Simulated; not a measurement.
# Run report: AlHCl3O, molecular dynamics (part 1 of 4)

System: AlHCl3O, multiplicity 2.
Method: UKS PBE/6-31G*.

It belongs to a series of runs on one base structure; here: dynamics from the highest image of the converged band. Figures and captions count atoms from 1; the log counts them from 0 in places.

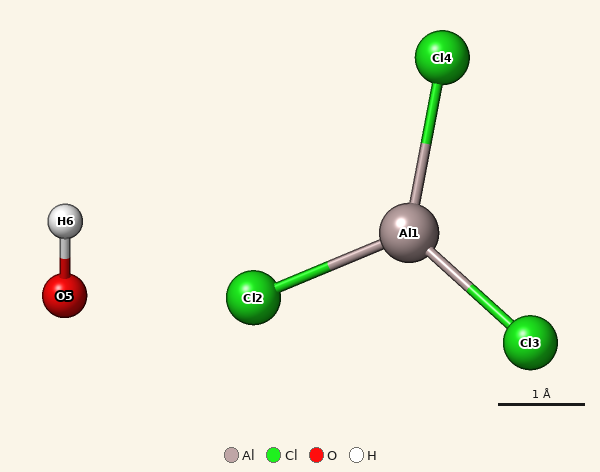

Fig. 1: The structure as given in the input (ball-and-stick view, seen at a tilt; atoms are numbered from 1 in the order of the input). Sticks mark near contacts.

The input
```yaml
crystal:
  periodic: [false, false, false]
  atoms:
    - { symbol: Al, position_ang: [0.118614, 0.023802, -0.030666] }
    - { symbol: Cl, position_ang: [0.486368, 0.251183, 2.020516] }
    - { symbol: Cl, position_ang: [1.693807, 0.154468, -1.400701] }
    - { symbol: Cl, position_ang: [-1.833788, -0.332077, -0.698365] }
    - { symbol: O, position_ang: [-0.079714, -0.649161, 4.912079] }
    - { symbol: H, position_ang: [-0.899687, -0.249314, 4.524237] }
magnetization:
  spin_polarized: true
  initial_magnetization: 1
basis:
  gaussian: { orbitals: "6-31G*" }
hamiltonian:
  xc: pbe
md:
  timestep: 0.5
  n_steps: 200
  ensemble: nve
  temperature: 300.0
  initial_velocities: maxwell_boltzmann
  seed: 11999
```

Launch command:
```bash
dft run input.yaml --threads 4 --pin off --max-ram 5120MiB --backend cpu --events-out ev --progress --plain --runs-dir out
```

Log
```
Engine: dft, aarch64-unknown-linux-gnu
Functional definition: PBE
  parameter kappa = 0.804
  parameter beta = 0.06672455060314922
  exchange = pbe_x(kappa = kappa, mu = beta*pi^2/3)
  correlation = pbe_c(beta = beta)
1064 factors; their error is unknown
mean field evaluation 1: about -46191.1072 eV, gradient 5.0e1 eV
mean field evaluation 2: about -45885.0711 eV, gradient 1.2e2 eV
mean field evaluation 4: about -46199.8788 eV, gradient 3.5e1 eV
mean field evaluation 8: about -46207.8163 eV, gradient 2.2e0 eV
mean field evaluation 16: about -46207.8123 eV, gradient 1.5e-2 eV
mean field evaluation 32: about -46207.8125 eV, gradient 2.0e-6 eV
mean field -46207.81250140 eV, -1698.1057886462 hartree, gradient 2.0e-6 eV, S^2 0.751756; 3 other end points of the search recorded, 0 dependent functions left out
the calculation of the forces begins
reference -46207.81254060 eV, -1698.1057900866 hartree; 37, 36 occupied and 56, 57 virtual orbitals, 1064 factors
md step     0: t =     0.00 fs  T =   300.0 K  F+E_penalty+E_count = -46207.81250140 eV  E_kin = 0.155112 eV  conserved = -46207.65738940 eV  (145 SCF iters)
these checks for a lower state are left out or cut short: starts, cluster_reference, orbital_swaps, neighbouring_geometries, increment
1064 factors; their error is unknown
mean field evaluation 64: about -46207.8121 eV, gradient 4.5e-5 eV
mean field -46207.81206913 eV, -1698.1057727606 hartree, gradient 1.8e-8 eV, S^2 0.751742; 0 other end points of the search recorded, 0 dependent functions left out
the calculation of the forces begins
reference -46207.81210837 eV, -1698.1057742026 hartree; 37, 36 occupied and 56, 57 virtual orbitals, 1064 factors
md step     1: t =     0.50 fs  T =   299.2 K  F+E_penalty+E_count = -46207.81206913 eV  E_kin = 0.154698 eV  conserved = -46207.65737137 eV  (91 SCF iters)
[... from here on the SCF iterations and repeated set-up lines of each step are left out, up to the last step ...]
md step     2: t =     1.00 fs  T =   297.0 K  F+E_penalty+E_count = -46207.81090827 eV  E_kin = 0.153569 eV  conserved = -46207.65733975 eV  (93 SCF iters)
md step     3: t =     1.50 fs  T =   294.3 K  F+E_penalty+E_count = -46207.80947699 eV  E_kin = 0.152168 eV  conserved = -46207.65730878 eV  (91 SCF iters)
md step     4: t =     2.00 fs  T =   291.9 K  F+E_penalty+E_count = -46207.80823028 eV  E_kin = 0.150937 eV  conserved = -46207.65729328 eV  (90 SCF iters)
md step     5: t =     2.50 fs  T =   290.3 K  F+E_penalty+E_count = -46207.80739581 eV  E_kin = 0.150095 eV  conserved = -46207.65730061 eV  (89 SCF iters)
md step     6: t =     3.00 fs  T =   289.2 K  F+E_penalty+E_count = -46207.80686258 eV  E_kin = 0.149536 eV  conserved = -46207.65732697 eV  (90 SCF iters)
md step     7: t =     3.50 fs  T =   288.0 K  F+E_penalty+E_count = -46207.80624362 eV  E_kin = 0.148885 eV  conserved = -46207.65735850 eV  (89 SCF iters)
md step     8: t =     4.00 fs  T =   285.7 K  F+E_penalty+E_count = -46207.80508009 eV  E_kin = 0.147700 eV  conserved = -46207.65737995 eV  (89 SCF iters)
md step     9: t =     4.50 fs  T =   281.8 K  F+E_penalty+E_count = -46207.80307095 eV  E_kin = 0.145689 eV  conserved = -46207.65738217 eV  (92 SCF iters)
md step    10: t =     5.00 fs  T =   276.3 K  F+E_penalty+E_count = -46207.80021499 eV  E_kin = 0.142850 eV  conserved = -46207.65736494 eV  (90 SCF iters)
md step    11: t =     5.50 fs  T =   269.8 K  F+E_penalty+E_count = -46207.79681208 eV  E_kin = 0.139476 eV  conserved = -46207.65733599 eV  (89 SCF iters)
md step    12: t =     6.00 fs  T =   263.1 K  F+E_penalty+E_count = -46207.79334134 eV  E_kin = 0.136034 eV  conserved = -46207.65730701 eV  (92 SCF iters)
md step    13: t =     6.50 fs  T =   257.2 K  F+E_penalty+E_count = -46207.79027885 eV  E_kin = 0.132991 eV  conserved = -46207.65728815 eV  (93 SCF iters)
md step    14: t =     7.00 fs  T =   252.7 K  F+E_penalty+E_count = -46207.78793048 eV  E_kin = 0.130644 eV  conserved = -46207.65728603 eV  (94 SCF iters)
md step    15: t =     7.50 fs  T =   249.6 K  F+E_penalty+E_count = -46207.78632984 eV  E_kin = 0.129029 eV  conserved = -46207.65730086 eV  (94 SCF iters)
md step    16: t =     8.00 fs  T =   247.4 K  F+E_penalty+E_count = -46207.78523438 eV  E_kin = 0.127908 eV  conserved = -46207.65732682 eV  (93 SCF iters)
md step    17: t =     8.50 fs  T =   245.4 K  F+E_penalty+E_count = -46207.78421848 eV  E_kin = 0.126865 eV  conserved = -46207.65735363 eV  (91 SCF iters)
md step    18: t =     9.00 fs  T =   242.7 K  F+E_penalty+E_count = -46207.78283795 eV  E_kin = 0.125468 eV  conserved = -46207.65736988 eV  (90 SCF iters)
md step    19: t =     9.50 fs  T =   238.8 K  F+E_penalty+E_count = -46207.78081220 eV  E_kin = 0.123445 eV  conserved = -46207.65736694 eV  (48 SCF iters)
md step    20: t =    10.00 fs  T =   233.7 K  F+E_penalty+E_count = -46207.77815525 eV  E_kin = 0.120811 eV  conserved = -46207.65734441 eV  (89 SCF iters)
md step    21: t =    10.50 fs  T =   228.0 K  F+E_penalty+E_count = -46207.77518579 eV  E_kin = 0.117875 eV  conserved = -46207.65731086 eV  (92 SCF iters)
md step    22: t =    11.00 fs  T =   222.6 K  F+E_penalty+E_count = -46207.77239576 eV  E_kin = 0.115114 eV  conserved = -46207.65728128 eV  (94 SCF iters)
md step    23: t =    11.50 fs  T =   218.5 K  F+E_penalty+E_count = -46207.77022399 eV  E_kin = 0.112953 eV  conserved = -46207.65727056 eV  (88 SCF iters)
md step    24: t =    12.00 fs  T =   215.8 K  F+E_penalty+E_count = -46207.76884140 eV  E_kin = 0.111559 eV  conserved = -46207.65728273 eV  (92 SCF iters)
md step    25: t =    12.50 fs  T =   214.2 K  F+E_penalty+E_count = -46207.76807356 eV  E_kin = 0.110762 eV  conserved = -46207.65731136 eV  (96 SCF iters)
md step    26: t =    13.00 fs  T =   213.0 K  F+E_penalty+E_count = -46207.76749618 eV  E_kin = 0.110154 eV  conserved = -46207.65734267 eV  (93 SCF iters)
md step    27: t =    13.50 fs  T =   211.4 K  F+E_penalty+E_count = -46207.76665127 eV  E_kin = 0.109289 eV  conserved = -46207.65736186 eV  (94 SCF iters)
md step    28: t =    14.00 fs  T =   208.7 K  F+E_penalty+E_count = -46207.76526943 eV  E_kin = 0.107908 eV  conserved = -46207.65736130 eV  (104 SCF iters)
md step    29: t =    14.50 fs  T =   205.1 K  F+E_penalty+E_count = -46207.76338747 eV  E_kin = 0.106045 eV  conserved = -46207.65734251 eV  (113 SCF iters)
md step    30: t =    15.00 fs  T =   201.2 K  F+E_penalty+E_count = -46207.76132393 eV  E_kin = 0.104010 eV  conserved = -46207.65731433 eV  (103 SCF iters)
md step    31: t =    15.50 fs  T =   197.8 K  F+E_penalty+E_count = -46207.75954085 eV  E_kin = 0.102252 eV  conserved = -46207.65728836 eV  (138 SCF iters)
md step    32: t =    16.00 fs  T =   195.7 K  F+E_penalty+E_count = -46207.75846053 eV  E_kin = 0.101186 eV  conserved = -46207.65727454 eV  (104 SCF iters)
md step    33: t =    16.50 fs  T =   195.4 K  F+E_penalty+E_count = -46207.75830712 eV  E_kin = 0.101029 eV  conserved = -46207.65727807 eV  (106 SCF iters)
md step    34: t =    17.00 fs  T =   196.7 K  F+E_penalty+E_count = -46207.75902333 eV  E_kin = 0.101725 eV  conserved = -46207.65729799 eV  (110 SCF iters)
md step    35: t =    17.50 fs  T =   199.1 K  F+E_penalty+E_count = -46207.76028607 eV  E_kin = 0.102959 eV  conserved = -46207.65732745 eV  (112 SCF iters)
md step    36: t =    18.00 fs  T =   201.7 K  F+E_penalty+E_count = -46207.76161676 eV  E_kin = 0.104261 eV  conserved = -46207.65735561 eV  (109 SCF iters)
md step    37: t =    18.50 fs  T =   203.4 K  F+E_penalty+E_count = -46207.76255455 eV  E_kin = 0.105184 eV  conserved = -46207.65737095 eV  (111 SCF iters)
md step    38: t =    19.00 fs  T =   204.0 K  F+E_penalty+E_count = -46207.76283595 eV  E_kin = 0.105470 eV  conserved = -46207.65736639 eV  (112 SCF iters)
md step    39: t =    19.50 fs  T =   203.4 K  F+E_penalty+E_count = -46207.76250544 eV  E_kin = 0.105163 eV  conserved = -46207.65734216 eV  (108 SCF iters)
md step    40: t =    20.00 fs  T =   202.3 K  F+E_penalty+E_count = -46207.76190216 eV  E_kin = 0.104592 eV  conserved = -46207.65731022 eV  (110 SCF iters)
md step    41: t =    20.50 fs  T =   201.6 K  F+E_penalty+E_count = -46207.76149757 eV  E_kin = 0.104212 eV  conserved = -46207.65728521 eV  (101 SCF iters)
md step    42: t =    21.00 fs  T =   201.9 K  F+E_penalty+E_count = -46207.76166345 eV  E_kin = 0.104383 eV  conserved = -46207.65728003 eV  (89 SCF iters)
md step    43: t =    21.50 fs  T =   203.4 K  F+E_penalty+E_count = -46207.76247557 eV  E_kin = 0.105178 eV  conserved = -46207.65729767 eV  (108 SCF iters)
md step    44: t =    22.00 fs  T =   205.7 K  F+E_penalty+E_count = -46207.76366689 eV  E_kin = 0.106337 eV  conserved = -46207.65732983 eV  (101 SCF iters)
md step    45: t =    22.50 fs  T =   207.7 K  F+E_penalty+E_count = -46207.76475499 eV  E_kin = 0.107394 eV  conserved = -46207.65736135 eV  (103 SCF iters)
md step    46: t =    23.00 fs  T =   208.7 K  F+E_penalty+E_count = -46207.76527229 eV  E_kin = 0.107894 eV  conserved = -46207.65737835 eV  (94 SCF iters)
md step    47: t =    23.50 fs  T =   208.1 K  F+E_penalty+E_count = -46207.76497615 eV  E_kin = 0.107601 eV  conserved = -46207.65737486 eV  (106 SCF iters)
md step    48: t =    24.00 fs  T =   206.1 K  F+E_penalty+E_count = -46207.76394107 eV  E_kin = 0.106587 eV  conserved = -46207.65735412 eV  (98 SCF iters)
md step    49: t =    24.50 fs  T =   203.4 K  F+E_penalty+E_count = -46207.76250854 eV  E_kin = 0.105182 eV  conserved = -46207.65732604 eV  (99 SCF iters)
md step    50: t =    25.00 fs  T =   200.8 K  F+E_penalty+E_count = -46207.76113423 eV  E_kin = 0.103832 eV  conserved = -46207.65730243 eV  (92 SCF iters)
md step    51: t =    25.50 fs  T =   199.0 K  F+E_penalty+E_count = -46207.76020346 eV  E_kin = 0.102911 eV  conserved = -46207.65729199 eV  (47 SCF iters)
md step    52: t =    26.00 fs  T =   198.4 K  F+E_penalty+E_count = -46207.75988562 eV  E_kin = 0.102587 eV  conserved = -46207.65729895 eV  (47 SCF iters)
md step    53: t =    26.50 fs  T =   198.7 K  F+E_penalty+E_count = -46207.76006871 eV  E_kin = 0.102748 eV  conserved = -46207.65732118 eV  (91 SCF iters)
md step    54: t =    27.00 fs  T =   199.3 K  F+E_penalty+E_count = -46207.76039528 eV  E_kin = 0.103045 eV  conserved = -46207.65735072 eV  (95 SCF iters)
md step    55: t =    27.50 fs  T =   199.2 K  F+E_penalty+E_count = -46207.76038950 eV  E_kin = 0.103013 eV  conserved = -46207.65737624 eV  (97 SCF iters)
md step    56: t =    28.00 fs  T =   197.8 K  F+E_penalty+E_count = -46207.75963759 eV  E_kin = 0.102251 eV  conserved = -46207.65738673 eV  (92 SCF iters)
md step    57: t =    28.50 fs  T =   194.5 K  F+E_penalty+E_count = -46207.75795961 eV  E_kin = 0.100583 eV  conserved = -46207.65737648 eV  (89 SCF iters)
md step    58: t =    29.00 fs  T =   189.8 K  F+E_penalty+E_count = -46207.75549812 eV  E_kin = 0.098150 eV  conserved = -46207.65734850 eV  (83 SCF iters)
md step    59: t =    29.50 fs  T =   184.4 K  F+E_penalty+E_count = -46207.75266991 eV  E_kin = 0.095355 eV  conserved = -46207.65731482 eV  (46 SCF iters)
md step    60: t =    30.00 fs  T =   179.3 K  F+E_penalty+E_count = -46207.74998213 eV  E_kin = 0.092691 eV  conserved = -46207.65729112 eV  (122 SCF iters)
md step    61: t =    30.50 fs  T =   175.0 K  F+E_penalty+E_count = -46207.74779240 eV  E_kin = 0.090503 eV  conserved = -46207.65728898 eV  (105 SCF iters)
md step    62: t =    31.00 fs  T =   171.8 K  F+E_penalty+E_count = -46207.74613493 eV  E_kin = 0.088826 eV  conserved = -46207.65730925 eV  (103 SCF iters)
md step    63: t =    31.50 fs  T =   169.0 K  F+E_penalty+E_count = -46207.74470985 eV  E_kin = 0.087369 eV  conserved = -46207.65734082 eV  (94 SCF iters)
md step    64: t =    32.00 fs  T =   165.7 K  F+E_penalty+E_count = -46207.74304390 eV  E_kin = 0.085676 eV  conserved = -46207.65736817 eV  (98 SCF iters)
md step    65: t =    32.50 fs  T =   161.2 K  F+E_penalty+E_count = -46207.74072799 eV  E_kin = 0.083349 eV  conserved = -46207.65737888 eV  (107 SCF iters)
md step    66: t =    33.00 fs  T =   155.2 K  F+E_penalty+E_count = -46207.73760980 eV  E_kin = 0.080241 eV  conserved = -46207.65736896 eV  (105 SCF iters)
md step    67: t =    33.50 fs  T =   148.0 K  F+E_penalty+E_count = -46207.73385644 eV  E_kin = 0.076513 eV  conserved = -46207.65734333 eV  (105 SCF iters)
md step    68: t =    34.00 fs  T =   140.3 K  F+E_penalty+E_count = -46207.72987750 eV  E_kin = 0.072565 eV  conserved = -46207.65731259 eV  (104 SCF iters)
md step    69: t =    34.50 fs  T =   133.2 K  F+E_penalty+E_count = -46207.72615921 eV  E_kin = 0.068870 eV  conserved = -46207.65728879 eV  (102 SCF iters)
md step    70: t =    35.00 fs  T =   127.3 K  F+E_penalty+E_count = -46207.72308096 eV  E_kin = 0.065801 eV  conserved = -46207.65727997 eV  (102 SCF iters)
md step    71: t =    35.50 fs  T =   122.8 K  F+E_penalty+E_count = -46207.72078345 eV  E_kin = 0.063495 eV  conserved = -46207.65728888 eV  (106 SCF iters)
md step    72: t =    36.00 fs  T =   119.6 K  F+E_penalty+E_count = -46207.71912435 eV  E_kin = 0.061812 eV  conserved = -46207.65731198 eV  (101 SCF iters)
md step    73: t =    36.50 fs  T =   116.8 K  F+E_penalty+E_count = -46207.71773560 eV  E_kin = 0.060395 eV  conserved = -46207.65734029 eV  (97 SCF iters)
md step    74: t =    37.00 fs  T =   113.7 K  F+E_penalty+E_count = -46207.71616647 eV  E_kin = 0.058804 eV  conserved = -46207.65736224 eV  (103 SCF iters)
md step    75: t =    37.50 fs  T =   109.7 K  F+E_penalty+E_count = -46207.71406747 eV  E_kin = 0.056700 eV  conserved = -46207.65736705 eV  (102 SCF iters)
md step    76: t =    38.00 fs  T =   104.4 K  F+E_penalty+E_count = -46207.71135177 eV  E_kin = 0.054000 eV  conserved = -46207.65735139 eV  (102 SCF iters)
md step    77: t =    38.50 fs  T =    98.5 K  F+E_penalty+E_count = -46207.70825384 eV  E_kin = 0.050934 eV  conserved = -46207.65732020 eV  (103 SCF iters)
md step    78: t =    39.00 fs  T =    92.8 K  F+E_penalty+E_count = -46207.70524816 eV  E_kin = 0.047961 eV  conserved = -46207.65728715 eV  (100 SCF iters)
md step    79: t =    39.50 fs  T =    88.1 K  F+E_penalty+E_count = -46207.70284063 eV  E_kin = 0.045573 eV  conserved = -46207.65726746 eV  (85 SCF iters)
md step    80: t =    40.00 fs  T =    85.2 K  F+E_penalty+E_count = -46207.70133135 eV  E_kin = 0.044061 eV  conserved = -46207.65727082 eV  (90 SCF iters)
md step    81: t =    40.50 fs  T =    83.9 K  F+E_penalty+E_count = -46207.70066981 eV  E_kin = 0.043375 eV  conserved = -46207.65729511 eV  (96 SCF iters)
md step    82: t =    41.00 fs  T =    83.5 K  F+E_penalty+E_count = -46207.70048690 eV  E_kin = 0.043159 eV  conserved = -46207.65732787 eV  (102 SCF iters)
md step    83: t =    41.50 fs  T =    83.0 K  F+E_penalty+E_count = -46207.70028392 eV  E_kin = 0.042931 eV  conserved = -46207.65735335 eV  (101 SCF iters)
md step    84: t =    42.00 fs  T =    81.8 K  F+E_penalty+E_count = -46207.69967322 eV  E_kin = 0.042313 eV  conserved = -46207.65736057 eV  (100 SCF iters)
md step    85: t =    42.50 fs  T =    79.7 K  F+E_penalty+E_count = -46207.69854842 eV  E_kin = 0.041201 eV  conserved = -46207.65734773 eV  (140 SCF iters)
md step    86: t =    43.00 fs  T =    77.0 K  F+E_penalty+E_count = -46207.69711473 eV  E_kin = 0.039793 eV  conserved = -46207.65732144 eV  (102 SCF iters)
md step    87: t =    43.50 fs  T =    74.4 K  F+E_penalty+E_count = -46207.69578659 eV  E_kin = 0.038493 eV  conserved = -46207.65729321 eV  (103 SCF iters)
md step    88: t =    44.00 fs  T =    73.0 K  F+E_penalty+E_count = -46207.69501055 eV  E_kin = 0.037736 eV  conserved = -46207.65727406 eV  (101 SCF iters)
md step    89: t =    44.50 fs  T =    73.1 K  F+E_penalty+E_count = -46207.69508986 eV  E_kin = 0.037819 eV  conserved = -46207.65727124 eV  (101 SCF iters)
md step    90: t =    45.00 fs  T =    75.0 K  F+E_penalty+E_count = -46207.69606880 eV  E_kin = 0.038783 eV  conserved = -46207.65728597 eV  (107 SCF iters)
md step    91: t =    45.50 fs  T =    78.1 K  F+E_penalty+E_count = -46207.69771247 eV  E_kin = 0.040399 eV  conserved = -46207.65731345 eV  (102 SCF iters)
md step    92: t =    46.00 fs  T =    81.7 K  F+E_penalty+E_count = -46207.69958575 eV  E_kin = 0.042242 eV  conserved = -46207.65734351 eV  (101 SCF iters)
md step    93: t =    46.50 fs  T =    84.8 K  F+E_penalty+E_count = -46207.70121226 eV  E_kin = 0.043848 eV  conserved = -46207.65736460 eV  (98 SCF iters)
md step    94: t =    47.00 fs  T =    86.8 K  F+E_penalty+E_count = -46207.70225937 eV  E_kin = 0.044892 eV  conserved = -46207.65736731 eV  (102 SCF iters)
md step    95: t =    47.50 fs  T =    87.7 K  F+E_penalty+E_count = -46207.70268189 eV  E_kin = 0.045332 eV  conserved = -46207.65734955 eV  (97 SCF iters)
md step    96: t =    48.00 fs  T =    87.9 K  F+E_penalty+E_count = -46207.70275166 eV  E_kin = 0.045433 eV  conserved = -46207.65731877 eV  (102 SCF iters)
md step    97: t =    48.50 fs  T =    88.3 K  F+E_penalty+E_count = -46207.70294058 eV  E_kin = 0.045651 eV  conserved = -46207.65728968 eV  (100 SCF iters)
md step    98: t =    49.00 fs  T =    89.8 K  F+E_penalty+E_count = -46207.70369449 eV  E_kin = 0.046417 eV  conserved = -46207.65727706 eV  (107 SCF iters)
md step    99: t =    49.50 fs  T =    92.7 K  F+E_penalty+E_count = -46207.70520569 eV  E_kin = 0.047918 eV  conserved = -46207.65728802 eV  (126 SCF iters)
md step   100: t =    50.00 fs  T =    96.7 K  F+E_penalty+E_count = -46207.70730576 eV  E_kin = 0.049988 eV  conserved = -46207.65731761 eV  (102 SCF iters)
md step   101: t =    50.50 fs  T =   100.9 K  F+E_penalty+E_count = -46207.70954087 eV  E_kin = 0.052189 eV  conserved = -46207.65735175 eV  (106 SCF iters)
md step   102: t =    51.00 fs  T =   104.5 K  F+E_penalty+E_count = -46207.71138620 eV  E_kin = 0.054011 eV  conserved = -46207.65737534 eV  (106 SCF iters)
md step   103: t =    51.50 fs  T =   106.6 K  F+E_penalty+E_count = -46207.71248089 eV  E_kin = 0.055102 eV  conserved = -46207.65737891 eV  (109 SCF iters)
md step   104: t =    52.00 fs  T =   107.2 K  F+E_penalty+E_count = -46207.71277101 eV  E_kin = 0.055408 eV  conserved = -46207.65736257 eV  (109 SCF iters)
md step   105: t =    52.50 fs  T =   106.7 K  F+E_penalty+E_count = -46207.71250726 eV  E_kin = 0.055172 eV  conserved = -46207.65733530 eV  (106 SCF iters)
```

Time and hardware: the PBE/6-31G* dynamics run behind this (6 atoms in its input) needed 21 min on 4 threads of Arm Neoverse V1, with a peak memory of 0.22 GiB. The host was shared, so the time is rough. The program was a development build.
